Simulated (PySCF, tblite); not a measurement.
# CH₃NOSi: deprotonation, NMR shifts

Wanted: deprotonation, NMR shifts for CH₃NOSi (`N#C[SiH2]O`).

Computed with tblite 0.8.0 and PySCF 2.14.0 and routines of our own; the level stands in each step. Atoms count from 0.

## Step 1: The system as given

7 atoms, charge 0, multiplicity 1; geometry from: start built from the parent or by distance geometry.

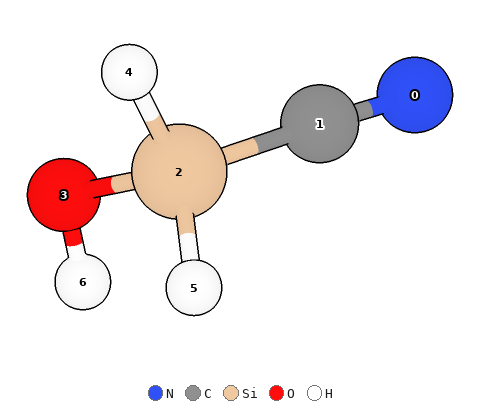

The starting geometry (nitrogen blue, carbon grey, silicon light orange, oxygen red, hydrogen white).

## Step 2: Optimising the geometry with GFN2-xTB

The job: settings as JSON, then the geometry in Å.

```
{"job": {"kind": "relax", "xc": "GFN2-xTB", "basis": "xTB"}, "charge": 0, "multiplicity": 1}
N      2.555100    -0.531200    -0.009400
C      1.437300    -0.135400    -0.026200
Si    -0.239000     0.466500     0.009000
O     -1.232900    -0.792500    -0.631500
H     -0.446100     1.621700    -0.873300
H     -0.712100     0.803600     1.335600
H     -1.355700    -1.422900     0.141600
```

Launch:

```sh
$ OMP_NUM_THREADS=1 python redox_run.py task.json out
```

One launch serves the whole session: the jobs run in the order shown.

The log of the run:

```text
step      E/eV     max force
  0    -336.45293    6.784
  1    -335.60696   23.921
  2    -336.84354    1.524
  3    -336.86527    0.621
  4    -336.87926    0.444
  5    -336.89641    1.095
  6    -336.91476    1.081
  7    -336.92564    0.458
  8    -336.93051    0.228
  9    -336.93583    0.489
 10    -336.94325    0.797
 11    -336.95006    0.704
 12    -336.95463    0.286
 13    -336.95712    0.240
 14    -336.95895    0.323
 15    -336.96052    0.309
 16    -336.96168    0.148
 17    -336.96265    0.179
 18    -336.96358    0.263
 19    -336.96438    0.215
 20    -336.96486    0.107
 21    -336.96505    0.052
 22    -336.96518    0.093
 23    -336.96536    0.101
 24    -336.96569    0.082
 25    -336.96588    0.034
 26    -336.96596    0.016
 27    -336.96598    0.022
 28    -336.96600    0.020
 29    -336.96603    0.019
 30    -336.96608    0.026
 31    -336.96613    0.028
 32    -336.96617    0.029
 33    -336.96619    0.020
 34    -336.96621    0.018
 35    -336.96624    0.028
 36    -336.96628    0.035
 37    -336.96633    0.040
 38    -336.96637    0.025
 39    -336.96640    0.013
 40    -336.96641    0.013
 41    -336.96642    0.019
 42    -336.96645    0.022
 43    -336.96647    0.014
 44    -336.96648    0.006
```

Relaxation path: (not every step is listed) (the energy doesn't fall at every step)

| step | energy from step 0 (eV) | largest force (eV/Å) |
| --- | --- | --- |
| 0 | 0.0000 | 6.7839 |
| 1 | 0.8460 | 23.9208 |
| 2 | -0.3906 | 1.5237 |
| 3 | -0.4123 | 0.6214 |
| 4 | -0.4263 | 0.4439 |
| 5 | -0.4435 | 1.0955 |
| 6 | -0.4618 | 1.0809 |
| 7 | -0.4727 | 0.4581 |
| 8 | -0.4776 | 0.2280 |
| 11 | -0.4971 | 0.7037 |
| 14 | -0.5060 | 0.3230 |
| 17 | -0.5097 | 0.1787 |
| 20 | -0.5119 | 0.1068 |
| 23 | -0.5124 | 0.1011 |
| 26 | -0.5130 | 0.0155 |
| 29 | -0.5131 | 0.0186 |
| 32 | -0.5132 | 0.0288 |
| 35 | -0.5133 | 0.0277 |
| 38 | -0.5134 | 0.0253 |
| 39 | -0.5135 | 0.0128 |
| 40 | -0.5135 | 0.0135 |
| 41 | -0.5135 | 0.0193 |
| 42 | -0.5135 | 0.0217 |
| 43 | -0.5135 | 0.0136 |
| 44 | -0.5136 | 0.0063 |

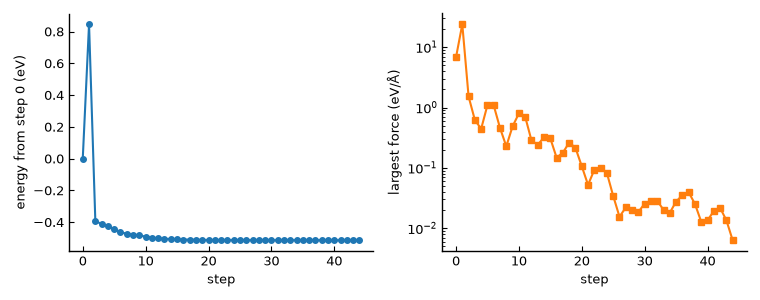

Energy and largest force along the relaxation.

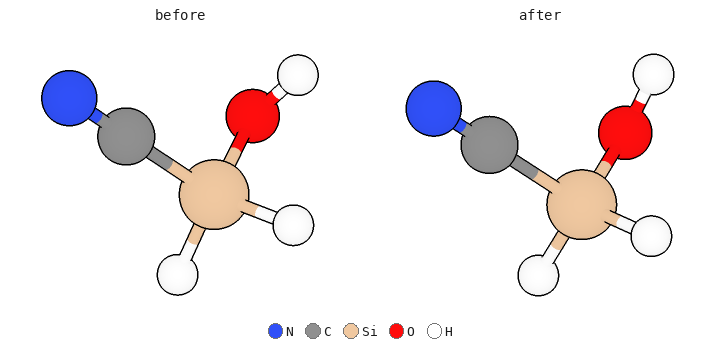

The geometry before (left) and after (right).

Distances of close pairs at the start and the end, largest changes first:

| bond | before (Å) | after (Å) | change (Å) |
| --- | --- | --- | --- |
| Si2–O3 | 1.727 | 1.619 | -0.108 |
| C1–Si2 | 1.781 | 1.875 | +0.093 |
| O3–H6 | 1.005 | 0.953 | -0.052 |
| N0–C1 | 1.186 | 1.145 | -0.040 |
| Si2–H4 | 1.468 | 1.452 | -0.016 |
| Si2–H5 | 1.448 | 1.462 | +0.014 |

The final coordinates are the input of the step that follows.

## Step 3: Infrared spectrum with GFN2-xTB

The job: settings as JSON, then the geometry in Å.

```
{"job": {"kind": "ir", "xc": "GFN2-xTB", "basis": "xTB"}, "charge": 0, "multiplicity": 1}
N      2.550045    -0.499667     0.019251
C      1.466760    -0.127464     0.015656
Si    -0.305025     0.484926     0.032756
O     -1.304597    -0.680700    -0.479782
H     -0.464906     1.515405    -0.977498
H     -0.561256     0.863360     1.421931
H     -1.374352    -1.546052    -0.086469
```

The log of the run:

```text
mode    cm-1     km/mol
  1     142.1     11.23
  2     236.8     87.48
  3     277.9     53.12
  4     349.5     15.09
  5     524.4     95.15
  6     591.9      2.70
  7     609.6     24.65
  8     738.5     84.33
  9     747.4    188.18
 10     774.2    426.64
 11     918.7    209.14
 12    2269.5    294.10
 13    2362.3     19.13
 14    2365.1    217.63
 15    3670.6     22.39
ZPE 99.162  H(298)-E 116.504  G(298)-E 24.928 kJ/mol  S 307.15 J/(mol K)
```

The strongest bands and the atoms that carry them (share of the mass-weighted mode):

| cm⁻¹ | km/mol | atoms |
| --- | --- | --- |
| 237 | 87.5 | H6 35 %, C1 28 %, N0 17 % |
| 524 | 95.2 | H4 35 %, H5 26 %, Si2 16 %, C1 15 % |
| 738 | 84.3 | H5 49 %, H6 19 %, H4 16 % |
| 747 | 188.2 | H4 47 %, H5 46 % |
| 774 | 426.6 | H6 56 %, H4 14 %, H5 10 % |
| 919 | 209.1 | O3 55 %, Si2 39 % |
| 2270 | 294.1 | H5 97 % |
| 2365 | 217.6 | H4 89 % |

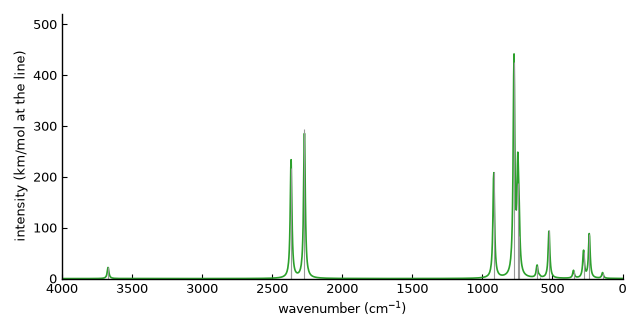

The infrared spectrum from these modes, unscaled. Lines are broadened to a width of 14 cm⁻¹ (Lorentzian).

## Step 4: Single point (CH₃NOSi): wB97X-D3(BJ)/ma-def2-TZVP

Geometry: GFN2-xTB.

The job, as its differences from that of step 3:

```diff
@@ -1,2 +1,2 @@
-{"job": {"kind": "ir", "xc": "GFN2-xTB", "basis": "xTB"}, "charge": 0, "multiplicity": 1}
+{"job": {"kind": "sp", "xc": "wB97X", "basis": "ma-def2-TZVP", "d3": "d3bj", "grid": 2}, "charge": 0, "multiplicity": 1}
 N      2.550045    -0.499667     0.019251
```

The log of the run:

```text
coarse grid: 6720 points
cycle   1  E = -459.4413165121  dE =  3.378e-01  |g| = 7.570e-01  |ddm| = 2.099e+00
cycle   2  E = -459.3941167409  dE =  4.720e-02  |g| = 9.584e-01  |ddm| = 8.988e-01
cycle   3  E = -459.5587247302  dE = -1.646e-01  |g| = 8.859e-02  |ddm| = 4.717e-01
cycle   4  E = -459.5597550252  dE = -1.030e-03  |g| = 6.053e-02  |ddm| = 7.279e-02
cycle   5  E = -459.5604578251  dE = -7.028e-04  |g| = 8.975e-03  |ddm| = 3.618e-02
cycle   6  E = -459.5604778728  dE = -2.005e-05  |g| = 1.648e-03  |ddm| = 8.567e-03
cycle   7  E = -459.5604788090  dE = -9.362e-07  |g| = 4.018e-04  |ddm| = 3.013e-03
final grid: 61456 points
cycle   8  E = -459.5573854058  dE = -2.011e-05  |g| = 2.759e-03  |ddm| = 2.028e-02
cycle   9  E = -459.5573854816  dE = -7.586e-08  |g| = 2.679e-03  |ddm| = 2.456e-03
cycle  10  E = -459.5573865863  dE = -1.105e-06  |g| = 2.993e-04  |ddm| = 1.210e-03
cycle  11  E = -459.5573866021  dE = -1.582e-08  |g| = 1.977e-04  |ddm| = 2.738e-04
cycle  12  E = -459.5573866099  dE = -7.760e-09  |g| = 4.111e-05  |ddm| = 1.261e-04
converged SCF energy = -459.5573866099
```

Run time: 7.5 s. Hardware: 1 thread of Arm Neoverse N1, shared host; peak memory 0.6 GiB.

## Step 5: Relaxing the molecule with GFN2-xTB

This step treats CH2NOSi−, `N#C[SiH2][O-]`.

The job: settings as JSON, then the geometry in Å.

```
{"job": {"kind": "relax", "xc": "GFN2-xTB", "basis": "xTB"}, "charge": -1, "multiplicity": 1}
N      2.566300    -0.505800     0.014000
C      1.456000    -0.118800    -0.007400
Si    -0.287600     0.477300     0.035900
O     -1.307100    -0.666100    -0.500400
H     -0.468100     1.511600    -0.966200
H     -0.572300     0.861600     1.413200
```

The log of the run:

```text
step      E/eV     max force
  0    -328.91012    5.635
  1    -328.85972   11.438
  2    -329.13153    4.414
  3    -329.15844    4.017
  4    -329.30418    1.384
  5    -329.33360    0.948
  6    -329.35606    0.940
  7    -329.39297    0.380
  8    -329.39877    0.295
  9    -329.40957    0.362
 10    -329.41243    0.224
 11    -329.41364    0.102
 12    -329.41417    0.101
 13    -329.41518    0.198
 14    -329.41614    0.190
 15    -329.41670    0.097
 16    -329.41695    0.054
 17    -329.41719    0.085
 18    -329.41754    0.121
 19    -329.41802    0.140
 20    -329.41847    0.102
 21    -329.41873    0.040
 22    -329.41881    0.024
 23    -329.41885    0.032
 24    -329.41890    0.030
 25    -329.41895    0.031
 26    -329.41899    0.021
 27    -329.41900    0.011
 28    -329.41900    0.003
```

Step by step: (the energy doesn't fall at every step)

| step | energy from step 0 (eV) | largest force (eV/Å) |
| --- | --- | --- |
| 0 | 0.0000 | 5.6354 |
| 1 | 0.0504 | 11.4379 |
| 2 | -0.2214 | 4.4139 |
| 3 | -0.2483 | 4.0172 |
| 4 | -0.3941 | 1.3841 |
| 5 | -0.4235 | 0.9475 |
| 6 | -0.4459 | 0.9396 |
| 7 | -0.4828 | 0.3803 |
| 8 | -0.4887 | 0.2946 |
| 9 | -0.4994 | 0.3624 |
| 10 | -0.5023 | 0.2238 |
| 11 | -0.5035 | 0.1024 |
| 12 | -0.5041 | 0.1007 |
| 13 | -0.5051 | 0.1979 |
| 14 | -0.5060 | 0.1905 |
| 15 | -0.5066 | 0.0965 |
| 16 | -0.5068 | 0.0535 |
| 17 | -0.5071 | 0.0852 |
| 18 | -0.5074 | 0.1210 |
| 19 | -0.5079 | 0.1399 |
| 20 | -0.5084 | 0.1017 |
| 21 | -0.5086 | 0.0399 |
| 22 | -0.5087 | 0.0244 |
| 23 | -0.5087 | 0.0315 |
| 24 | -0.5088 | 0.0300 |
| 25 | -0.5088 | 0.0307 |
| 26 | -0.5089 | 0.0213 |
| 27 | -0.5089 | 0.0107 |
| 28 | -0.5089 | 0.0035 |

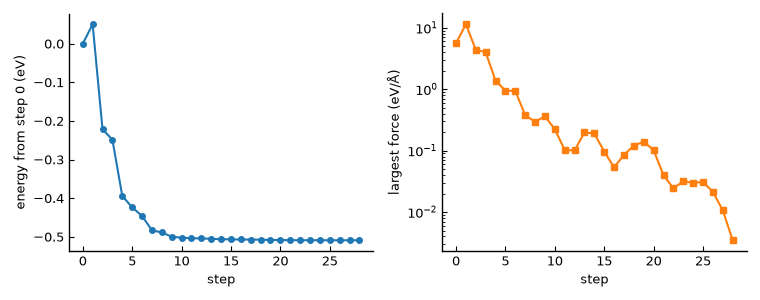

Energy and force, step by step.

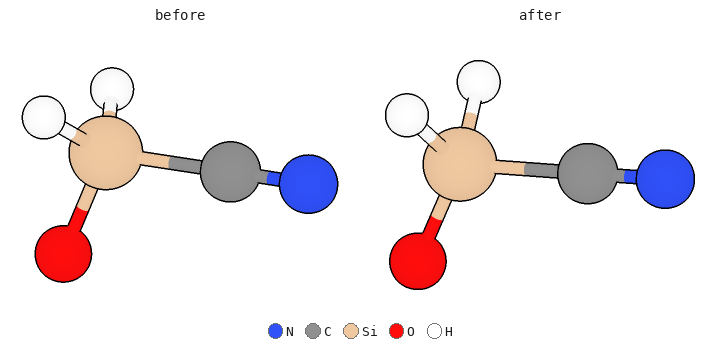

Before and after, at one scale.

Distances of close pairs at the start and the end, largest changes first:

| bond | before (Å) | after (Å) | change (Å) |
| --- | --- | --- | --- |
| Si2–O3 | 1.623 | 1.532 | -0.091 |
| C1–Si2 | 1.843 | 1.898 | +0.055 |
| Si2–H4 | 1.451 | 1.502 | +0.051 |
| Si2–H5 | 1.458 | 1.502 | +0.045 |
| N0–C1 | 1.176 | 1.152 | -0.024 |

The next job starts from the end point, and lists it.

## Step 6: Harmonic vibrations with GFN2-xTB

The job: settings as JSON, then the geometry in Å.

```
{"job": {"kind": "ir", "xc": "GFN2-xTB", "basis": "xTB"}, "charge": -1, "multiplicity": 1}
N      2.547840    -0.418830     0.008573
C      1.434062    -0.125075    -0.006295
Si    -0.399879     0.362210    -0.029703
O     -1.364135    -0.748346    -0.458432
H     -0.309763     1.588784    -0.892573
H     -0.520859     0.901097     1.367594
```

The log of the run:

```text
mode    cm-1     km/mol
  1     156.2     16.55
  2     222.9     15.87
  3     349.7      9.95
  4     549.2     38.49
  5     560.0    197.04
  6     682.1     26.20
  7     802.8    421.25
  8     879.8    199.82
  9    1271.8    289.67
 10    1823.6    898.57
 11    1909.4    435.83
 12    2331.7     63.68
ZPE 69.019  H(298)-E 84.617  G(298)-E -3.902 kJ/mol  S 296.90 J/(mol K)
```

Which atoms move in the most intense modes:

| cm⁻¹ | km/mol | atoms |
| --- | --- | --- |
| 549 | 38.5 | Si2 41 %, N0 32 %, C1 22 % |
| 560 | 197.0 | H4 29 %, H5 29 %, Si2 22 %, C1 13 % |
| 803 | 421.2 | H5 44 %, H4 43 % |
| 880 | 199.8 | H4 48 %, H5 48 % |
| 1272 | 289.7 | O3 62 %, Si2 37 % |
| 1824 | 898.6 | H5 49 %, H4 48 % |
| 1909 | 435.8 | H4 49 %, H5 49 % |
| 2332 | 63.7 | C1 58 %, N0 42 % |

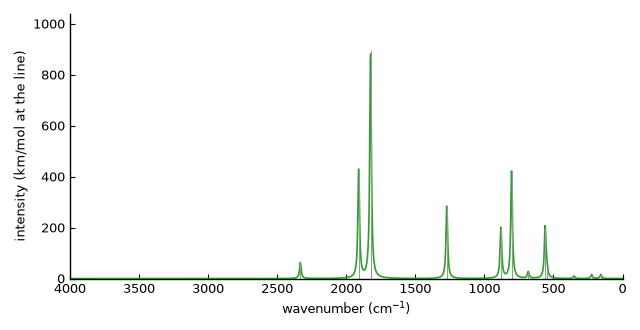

The infrared spectrum from these modes, unscaled. Lines are broadened to a width of 14 cm⁻¹ (Lorentzian).

## Step 7: Single point (CH₂NOSi−, N#C[SiH2][O-]): wB97X-D3(BJ)/ma-def2-TZVP

Geometry: GFN2-xTB.

The job, as its differences from that of step 6:

```diff
@@ -1,2 +1,2 @@
-{"job": {"kind": "ir", "xc": "GFN2-xTB", "basis": "xTB"}, "charge": -1, "multiplicity": 1}
+{"job": {"kind": "sp", "xc": "wB97X", "basis": "ma-def2-TZVP", "d3": "d3bj", "grid": 2}, "charge": -1, "multiplicity": 1}
 N      2.547840    -0.418830     0.008573
```

The log of the run:

```text
coarse grid: 6104 points
cycle   1  E = -458.7763961803  dE =  2.426e-01  |g| = 1.048e+00  |ddm| = 2.049e+00
cycle   2  E = -458.4348893934  dE =  3.415e-01  |g| = 1.714e+00  |ddm| = 2.488e+00
cycle   3  E = -459.0066190386  dE = -5.717e-01  |g| = 5.772e-02  |ddm| = 1.917e+00
cycle   4  E = -459.0074826273  dE = -8.636e-04  |g| = 4.216e-02  |ddm| = 1.068e-01
cycle   5  E = -459.0078007265  dE = -3.181e-04  |g| = 1.800e-02  |ddm| = 3.535e-02
cycle   6  E = -459.0078712451  dE = -7.052e-05  |g| = 3.962e-03  |ddm| = 1.888e-02
cycle   7  E = -459.0078762863  dE = -5.041e-06  |g| = 7.339e-04  |ddm| = 6.784e-03
final grid: 56080 points
cycle   8  E = -459.0061365396  dE = -1.597e-05  |g| = 4.238e-03  |ddm| = 2.060e-02
cycle   9  E = -459.0061343911  dE =  2.148e-06  |g| = 5.542e-03  |ddm| = 5.141e-03
cycle  10  E = -459.0061394296  dE = -5.039e-06  |g| = 2.458e-04  |ddm| = 2.960e-03
cycle  11  E = -459.0061394468  dE = -1.721e-08  |g| = 1.481e-04  |ddm| = 2.962e-04
cycle  12  E = -459.0061394515  dE = -4.690e-09  |g| = 6.108e-05  |ddm| = 1.112e-04
converged SCF energy = -459.0061394515
```

Run time: 6.1 s. Hardware: 1 thread of Arm Neoverse N1, shared host; peak memory 0.57 GiB.

## Step 8: Single point (CH3NOSi): wB97X-D3(BJ)/ma-def2-TZVP in water

Geometry: GFN2-xTB.

The job: settings as JSON, then the geometry in Å.

```
{"job": {"kind": "sp", "xc": "wB97X", "basis": "ma-def2-TZVP", "d3": "d3bj", "grid": 2, "solvent": "water"}, "charge": 0, "multiplicity": 1}
N      2.550045    -0.499667     0.019251
C      1.466760    -0.127464     0.015656
Si    -0.305025     0.484926     0.032756
O     -1.304597    -0.680700    -0.479782
H     -0.464906     1.515405    -0.977498
H     -0.561256     0.863360     1.421931
H     -1.374352    -1.546052    -0.086469
```

The log of the run:

```text
final grid: 61456 points
cycle   1  E = -459.5689126168  dE = -1.157e-03  |g| = 4.988e-02  |ddm| = 1.678e-01
cycle   2  E = -459.5686807776  dE =  2.318e-04  |g| = 6.297e-02  |ddm| = 6.315e-02
cycle   3  E = -459.5694741577  dE = -7.934e-04  |g| = 5.148e-03  |ddm| = 3.052e-02
cycle   4  E = -459.5694878441  dE = -1.369e-05  |g| = 1.515e-03  |ddm| = 1.417e-02
cycle   5  E = -459.5694885584  dE = -7.143e-07  |g| = 7.273e-04  |ddm| = 2.708e-03
cycle   6  E = -459.5694886675  dE = -1.091e-07  |g| = 8.915e-05  |ddm| = 7.215e-04
cycle   7  E = -459.5694886728  dE = -5.323e-09  |g| = 1.707e-05  |ddm| = 3.983e-04
converged SCF energy = -459.5694886728
```

Wall time 6.8 s (1 thread of Arm Neoverse N1, shared host); peak memory 0.61 GiB.

## Step 9: Single point (CH₂NOSi−, N#C[SiH2][O-]): wB97X-D3(BJ)/ma-def2-TZVP in water

Geometry: GFN2-xTB.

The job: settings as JSON, then the geometry in Å.

```
{"job": {"kind": "sp", "xc": "wB97X", "basis": "ma-def2-TZVP", "d3": "d3bj", "grid": 2, "solvent": "water"}, "charge": -1, "multiplicity": 1}
N      2.547840    -0.418830     0.008573
C      1.434062    -0.125075    -0.006295
Si    -0.399879     0.362210    -0.029703
O     -1.364135    -0.748346    -0.458432
H     -0.309763     1.588784    -0.892573
H     -0.520859     0.901097     1.367594
```

The log of the run:

```text
final grid: 56080 points
cycle   1  E = -459.0971987112  dE = -1.596e-03  |g| = 4.013e-02  |ddm| = 2.124e-01
cycle   2  E = -459.0972249365  dE = -2.623e-05  |g| = 4.828e-02  |ddm| = 6.490e-02
cycle   3  E = -459.0976239976  dE = -3.991e-04  |g| = 5.025e-03  |ddm| = 2.708e-02
cycle   4  E = -459.0976439250  dE = -1.993e-05  |g| = 1.807e-03  |ddm| = 2.285e-02
cycle   5  E = -459.0976449784  dE = -1.053e-06  |g| = 1.023e-03  |ddm| = 3.465e-03
cycle   6  E = -459.0976452653  dE = -2.869e-07  |g| = 1.737e-04  |ddm| = 1.222e-03
cycle   7  E = -459.0976452867  dE = -2.133e-08  |g| = 4.020e-05  |ddm| = 5.479e-04
cycle   8  E = -459.0976452875  dE = -8.590e-10  |g| = 9.879e-06  |ddm| = 7.606e-05
converged SCF energy = -459.0976452875
```

Run time: 6.1 s. Hardware: 1 thread of Arm Neoverse N1, shared host; peak memory 0.59 GiB.

## Step 10: Geometry optimisation with GFN2-xTB

This step treats CH₂NOSi−, `[N-]=C=[SiH]O`.

The job: settings as JSON, then the geometry in Å.

```
{"job": {"kind": "relax", "xc": "GFN2-xTB", "basis": "xTB"}, "charge": -1, "multiplicity": 1}
N      2.566300    -0.505800     0.014000
C      1.456000    -0.118800    -0.007400
Si    -0.287600     0.477300     0.035900
O     -1.307100    -0.666100    -0.500400
H     -0.564500     0.859500     1.433300
H     -1.385400    -1.547800    -0.095200
```

The log of the run:

```text
step      E/eV     max force
  0    -326.42532    2.203
  1    -326.50986    2.640
  2    -326.59477    1.719
  3    -326.64998    0.808
  4    -326.68838    0.582
  5    -326.71125    0.496
  6    -326.72295    0.429
  7    -326.73179    0.352
  8    -326.73874    0.263
  9    -326.74121    0.220
 10    -326.74305    0.131
 11    -326.74457    0.189
 12    -326.74625    0.199
 13    -326.74771    0.176
 14    -326.74866    0.100
 15    -326.74923    0.073
 16    -326.74961    0.063
 17    -326.74987    0.059
 18    -326.75009    0.055
 19    -326.75028    0.054
 20    -326.75041    0.043
 21    -326.75053    0.043
 22    -326.75068    0.054
 23    -326.75088    0.063
 24    -326.75104    0.058
 25    -326.75111    0.033
 26    -326.75114    0.020
 27    -326.75117    0.033
 28    -326.75124    0.057
 29    -326.75136    0.074
 30    -326.75149    0.063
 31    -326.75156    0.032
 32    -326.75159    0.016
 33    -326.75161    0.016
 34    -326.75162    0.019
 35    -326.75165    0.024
 36    -326.75168    0.018
 37    -326.75169    0.009
```

The steps of the relaxation: (not every step is listed)

| step | energy from step 0 (eV) | largest force (eV/Å) |
| --- | --- | --- |
| 0 | 0.0000 | 2.2032 |
| 1 | -0.0845 | 2.6402 |
| 2 | -0.1694 | 1.7189 |
| 3 | -0.2247 | 0.8075 |
| 4 | -0.2631 | 0.5818 |
| 5 | -0.2859 | 0.4964 |
| 6 | -0.2976 | 0.4293 |
| 7 | -0.3065 | 0.3518 |
| 8 | -0.3134 | 0.2631 |
| 10 | -0.3177 | 0.1314 |
| 12 | -0.3209 | 0.1988 |
| 14 | -0.3233 | 0.0997 |
| 16 | -0.3243 | 0.0632 |
| 18 | -0.3248 | 0.0550 |
| 20 | -0.3251 | 0.0425 |
| 22 | -0.3254 | 0.0539 |
| 24 | -0.3257 | 0.0577 |
| 26 | -0.3258 | 0.0203 |
| 28 | -0.3259 | 0.0573 |
| 30 | -0.3262 | 0.0628 |
| 32 | -0.3263 | 0.0156 |
| 33 | -0.3263 | 0.0162 |
| 34 | -0.3263 | 0.0191 |
| 35 | -0.3263 | 0.0239 |
| 36 | -0.3264 | 0.0184 |
| 37 | -0.3264 | 0.0093 |

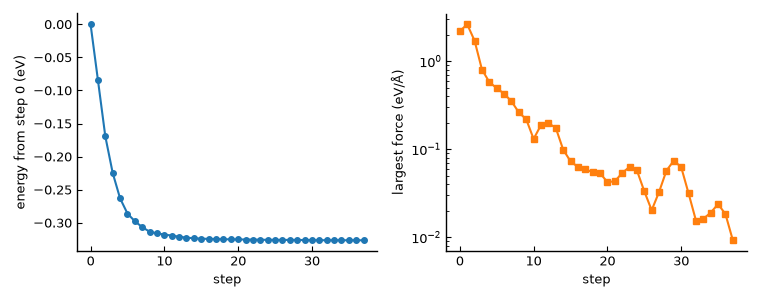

Energy and force, step by step.

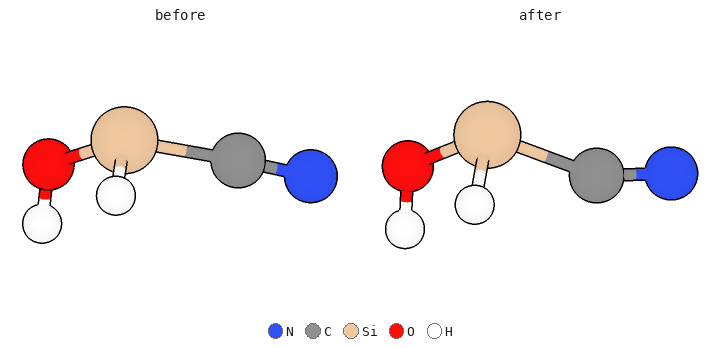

The geometry before (left) and after (right).

Close pairs (by a distance rule), those that changed most:

| bond | before (Å) | after (Å) | change (Å) |
| --- | --- | --- | --- |
| Si2–O3 | 1.623 | 1.696 | +0.073 |
| Si2–H4 | 1.475 | 1.526 | +0.051 |
| O3–H5 | 0.974 | 0.959 | -0.014 |
| C1–Si2 | 1.843 | 1.854 | +0.011 |
| N0–C1 | 1.176 | 1.167 | -0.009 |

The end geometry stands in the next job.

(Part 1 of 4 ends here.)
